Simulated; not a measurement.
# W(100) / 4.5 Å / 1 layer V(100) / 5.5 Å / W(100) under bias, part 2 of 2

Wanted: I(V), the biased transmission and the potential profile of W(100) / 4.5 Å / 1 layer V(100) / 5.5 Å / W(100).

unnamed code; plane-wave DFT, PBE, PAW files; density and current solved under bias between two reservoirs (Landauer), atoms on ideal sites; PAW set soft_1.

So far. Step 2 (With a voltage probe of 50 meV): The biased cycles converged, and the potential of a lead differs from one period to the next by at most 72 meV, more than the few hundredths of an eV wanted.

### Step 3. Coherent transport alone

The probe is taken away, which leaves coherent transport: elastic scattering and the film's resonances stay, the loss of phase and energy in the film goes, and states bound in the film are filled by rule, by the side they lie on.

Input file input.yaml:

```yaml
crystal:
  lattice:
    - [3.1648, 0.0, 0.0]
    - [0.0, 3.1648, 0.0]
    - [0.0, 0.0, 68.3072]
  atoms:
    - { symbol: W, position: [0.0, 0.0, 0.1024782161] }
    - { symbol: W, position: [0.5, 0.5, 0.1256441488] }
    - { symbol: W, position: [0.0, 0.0, 0.1488100815] }
    - { symbol: W, position: [0.5, 0.5, 0.1719760142] }
    - { symbol: W, position: [0.0, 0.0, 0.195141947] }
    - { symbol: W, position: [0.5, 0.5, 0.2183078797] }
    - { symbol: W, position: [0.0, 0.0, 0.2414738124] }
    - { symbol: W, position: [0.5, 0.5, 0.2646397452] }
    - { symbol: W, position: [0.0, 0.0, 0.2878056779] }
    - { symbol: W, position: [0.5, 0.5, 0.3109716106] }
    - { symbol: W, position: [0.0, 0.0, 0.3341375433] }
    - { symbol: W, position: [0.5, 0.5, 0.3573034761] }
    - { symbol: W, position: [0.0, 0.0, 0.3804694088] }
    - { symbol: W, position: [0.5, 0.5, 0.4036353415] }
    - { symbol: W, position: [0.0, 0.0, 0.4268012742] }
    - { symbol: V, position: [0.5, 0.5, 0.4926801274] }
    - { symbol: W, position: [0.0, 0.0, 0.5731987258] }
    - { symbol: W, position: [0.5, 0.5, 0.5963646585] }
    - { symbol: W, position: [0.0, 0.0, 0.6195305912] }
    - { symbol: W, position: [0.5, 0.5, 0.6426965239] }
    - { symbol: W, position: [0.0, 0.0, 0.6658624567] }
    - { symbol: W, position: [0.5, 0.5, 0.6890283894] }
    - { symbol: W, position: [0.0, 0.0, 0.7121943221] }
    - { symbol: W, position: [0.5, 0.5, 0.7353602548] }
    - { symbol: W, position: [0.0, 0.0, 0.7585261876] }
    - { symbol: W, position: [0.5, 0.5, 0.7816921203] }
    - { symbol: W, position: [0.0, 0.0, 0.804858053] }
    - { symbol: W, position: [0.5, 0.5, 0.8280239858] }
    - { symbol: W, position: [0.0, 0.0, 0.8511899185] }
    - { symbol: W, position: [0.5, 0.5, 0.8743558512] }
    - { symbol: W, position: [0.0, 0.0, 0.8975217839] }
kpoints:
  mp_grid: { grid: [6, 6, 1] }
hamiltonian:
  xc: pbe
  pseudopotentials: { kind: paw, paw: { folder: soft_1 } }
scf:
  occupations: { method: fermi_dirac, width: 0.1 }
  max_iter: 80
output:
  current_voltage:
    leads: [[6, 8], [22, 24]]
    bias: [0.5]
    kmesh: [12, 12]
    de: 0.036
    electrode_ends: [14, 16]
  write_potential: true
  write_density: true
  volumetric_format: npy
```

On the command line:

```sh
$ dft run input.yaml --threads 4 --pin off --max-ram 15360MiB --backend cpu --events-out ev --progress --plain --runs-dir out
```

Numbers of over 12 decimals in the logs are rounded to 6 here.

Log:

```text
[...]
Crystal: 31 atoms, lattice volume = 684.162 Å³
Basis set: ecut = 420 eV, 13477 PW (Γ)
Bands: 260, of which v1, the nominal top of the filled ones, is band 217 counted from 1 (216 counted from 0)
Symmetry: 8 space group operations
[...]
k-points: 10 of 36
[...]
SCF iter   1: F=—  HF=-314491.879941 eV  |F-HF|=—  |Δ(HF+E_count)|=         —  Δρ=8.45e-2  dr2=1.59e3  ethr=3.10e-3  ⟨swp⟩=8.6  Hψ=11592  notcnv=0
[...]
SCF iter  21: F=-314475.673597 eV  HF=-314475.673597 eV  |F-HF|=8.03e-9  |Δ(HF+E_count)|=  2.33e-10  Δρ=3.70e-7  dr2=8.95e-9  ethr=2.31e-11  ⟨swp⟩=2.0  Hψ=2843  notcnv=0
SCF 1 converged in 21 iterations: F = -314475.673597 eV  dr2 = 8.95e-9
[...]
bias +0 V, iteration  1: dr2 2.96e-2 eV, mean Fermi level 14.7995 eV
bias +0 V, iteration  2: dr2 1.81e-3 eV, mean Fermi level 14.8010 eV
bias +0 V, iteration  3: dr2 6.62e-4 eV, mean Fermi level 14.8009 eV
bias +0 V, iteration  4: dr2 1.69e-4 eV, mean Fermi level 14.8012 eV
bias +0 V, iteration  5: dr2 2.79e-5 eV, mean Fermi level 14.8014 eV
bias +0 V, iteration  6: dr2 1.20e-6 eV, mean Fermi level 14.8015 eV
bias +0 V, iteration  7: dr2 5.95e-8 eV, mean Fermi level 14.8016 eV
bias +0.5 V, iteration  1: dr2 4.02e2 eV, mean Fermi level 14.7659 eV
bias +0.5 V, iteration  2: dr2 5.70e1 eV, mean Fermi level 14.7793 eV
bias +0.5 V, iteration  3: dr2 1.68e1 eV, mean Fermi level 14.7919 eV
bias +0.5 V, iteration  4: dr2 4.05e-1 eV, mean Fermi level 14.7983 eV
bias +0.5 V, iteration  5: dr2 1.68e-2 eV, mean Fermi level 14.7995 eV
bias +0.5 V, iteration  6: dr2 7.88e-3 eV, mean Fermi level 14.7989 eV
bias +0.5 V, iteration  7: dr2 2.80e-3 eV, mean Fermi level 14.7993 eV
bias +0.5 V, iteration  8: dr2 9.90e-5 eV, mean Fermi level 14.7999 eV
bias +0.5 V, iteration  9: dr2 8.26e-5 eV, mean Fermi level 14.7998 eV
bias +0.5 V, iteration 10: dr2 2.29e-6 eV, mean Fermi level 14.7999 eV
bias +0.5 V, iteration 11: dr2 2.57e-7 eV, mean Fermi level 14.7999 eV
bias +0.5 V, iteration 12: dr2 2.10e-7 eV, mean Fermi level 14.7999 eV
bias +0.5 V, iteration 13: dr2 5.07e-8 eV, mean Fermi level 14.7999 eV
transmission: 101 of 1008 steps passed
transmission: 203 of 1008 steps passed
[...]
transmission: 1036 of 1036 steps passed
[...]
SCF converged after 21 iterations
Free energy (F): -314475.673597 eV
[...]
Internal energy: -314474.822781 eV  (E = F + TS)
E sigma→0 (E₀):  -314475.248189 eV
Entropy (-TS):   -0.850817 eV (-27.446 meV/atom)
Fermi energy:    14.801483 eV
[...]
--- Band table (eV; the first three rows and the last of 10) ---
  k-point 0: bands = [... 213 lower, 14.3502, 14.4955, 14.4972, 14.5070, 14.5082, 14.5385, 14.5385, 14.5400, ... 39 higher]
  k-point 1: bands = [... 213 lower, 14.7499, 14.9040, 14.9052, 14.9234, 14.9242, 14.9249, 14.9253, 15.0220, ... 39 higher]
  k-point 2: bands = [... 213 lower, 14.5150, 14.5151, 14.5312, 14.7497, 14.7996, 14.8004, 14.9640, 14.9657, ... 39 higher]
  k-point 9: bands = [... 213 lower, 15.3517, 16.4870, 16.7041, 16.7050, 16.7135, 16.7325, 16.9403, 16.9403, ... 39 higher]
--- Current–voltage curve ---
[...]
electrodes : end at 29.15 and 39.15 Å
  density    : 380 bands, filled at a thermal energy of 1.000e-1 eV; current at 300 K
[...]
At 0 V the conductance is 5.5156e-6 S, 5.5068e13 S/m².
  At 0.5 V, more electrons lie in bound states, which couple to no lead and are filled by their side, than have moved since 0 V: before a thin film that holds them the field can be low. See output.current_voltage.electrode_ends.
```

Elapsed: 14 min, on 4 threads of Arm Neoverse V1, shared host; peak memory 5.7 GiB; 53 min of CPU time.

This step gave:

* conductance at 0 V: 5.51e13 S/m²
* conductance at 0 V per cell: 0.07119 G₀
* current at 0.5 V: 1.59e-6 A
* voltage drop at 0.5 V: 0.4824 V
* I/V at the lowest positive bias, per cell: 0.04094 G₀

Cell area 10.016 Å². Table of current through one cell, I by bias:

```csv
bias (V),"current through one cell, I (μA)"
0.000,0
0.500,1.59
```

Curves for up to five of the biases; the window between the two Fermi levels is ±V/2. Table of transmission per spin, zone mean by energy, zero at the mean Fermi level; read off at these points:

```csv
energy (eV),0 V,0.5 V
-0.540,-,0.00723
-0.468,-,0.00457
-0.396,-,0.00402
-0.360,-,0.0108
-0.288,0.0206,0.0258
-0.216,0.0117,0.0441
-0.144,0.0264,0.0402
-0.108,0.0756,0.00896
-0.036,0.0685,0.0268
0.000,0.0568,0.0743
0.036,0.0824,0.0389
0.072,0.106,0.0530
0.108,0.0598,0.0734
0.144,0.0542,0.0664
0.216,0.0662,0.0510
0.252,0.0996,0.0535
0.288,0.0568,0.0552
0.360,-,0.100
0.396,-,0.0689
0.468,-,0.0566
0.540,-,0.0584
```

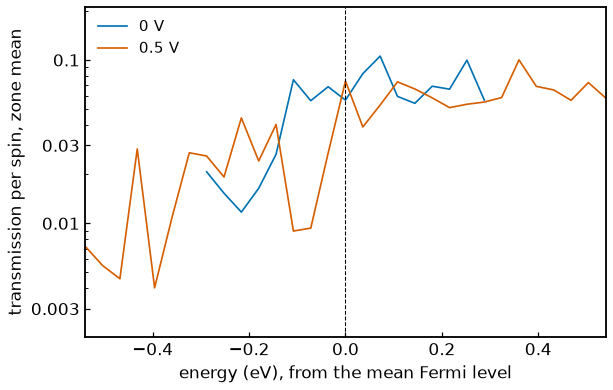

Transmission per spin, zone mean, plotted against energy.

The open channels of the leads at 0 V, zone mean by energy, zero at the Fermi level:

```csv
energy (eV),channels left,channels right
-0.288,1.15,1.15
-0.252,1.26,1.26
-0.216,1.24,1.24
-0.180,1.24,1.24
-0.144,1.15,1.15
-0.108,1.18,1.18
-0.072,1.24,1.24
-0.036,1.26,1.26
0.000,1.26,1.26
0.036,1.35,1.35
0.072,1.40,1.40
0.108,1.43,1.43
0.144,1.43,1.43
0.180,1.43,1.43
0.216,1.49,1.49
0.252,1.60,1.60
0.288,1.26,1.43
```

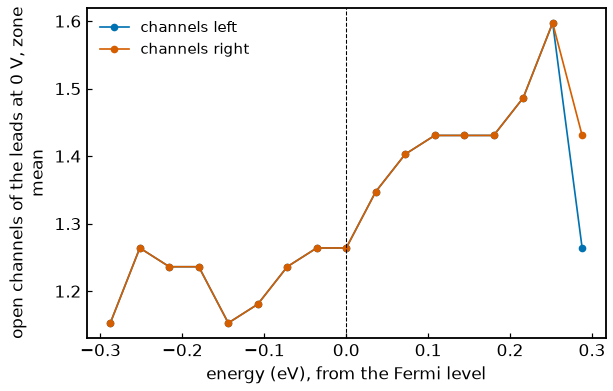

Open channels of the leads at 0 V, zone mean against energy.

Hartree potential energy less that at 0 V, planar mean, 0.5 V against z:

```csv
z (Å),"Hartree potential energy less that at 0 V, planar mean, 0.5 V (eV)"
5,0.238
10,0.249
15,0.247
20,0.245
25,0.239
30,0.202
35,-0.0163
40,-0.243
45,-0.236
50,-0.241
55,-0.250
60,-0.253
65,-0.167
```

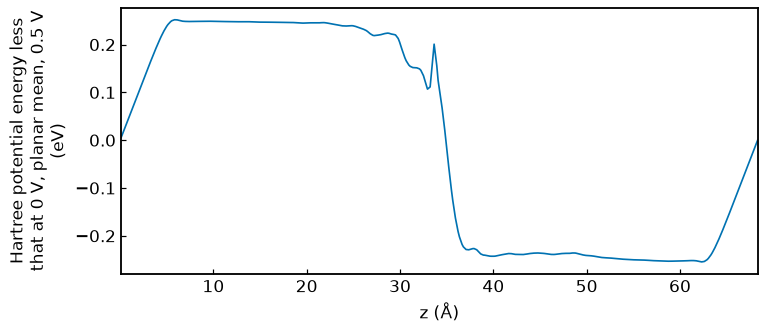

Hartree potential energy less that at 0 V, planar mean, 0.5 V, plotted against z.

The conductance at 0 V is 5.5e13 S/m², 20 % under the 6.8e13 S/m² of the last finished run.

### Step 4. Results

```
conductance at 0 V, with the probe       : 6.8e13 S/m²
current density at 0.5 V, with the probe : 2.93e13 A/m²
voltage drop at 0.5 V, with the probe    : 0.465 V
```

**Reading.** With the voltage probe the junction passes 2.9e13 A/m² at 0.5 V and has a conductance of 6.8e13 S/m² at 0 V. With 0.089 G0 per surface cell the junction lies between tunnelling and contact. 93.1 % of the bias falls between the cuts in the two leads at 0.5 V, the rest at the reservoirs. The leads' potential fails to repeat by up to 72 meV, more than the few hundredths of an eV wanted. On every other k-point the current with the probe differs by up to 53 % (at 0.5 V), so these currents give the order of magnitude alone. On every other k-point the current without the probe differs by up to 63 % (at 0.5 V), so these currents give the order of magnitude alone. With the voltage probe the current at 0.5 V is 1.85 times that of coherent transport alone; a probe lets electrons enter the film and leave at another wavevector and energy, and it also changes the film's filling under bias. Spin-orbit coupling is left out, which matters for W. V(100) is stretched by 4.6 % in plane to fit W(100).

[Logs are printed without paths, hosts, clocks, repeated set-up lines and the standing remarks that a program may print on its own settings, such as how far it seeks lower states.]

[Hosts, paths, dates, database ids (printed as entryN), source tags and the programs' standing remarks are cut or masked in the printed files.]
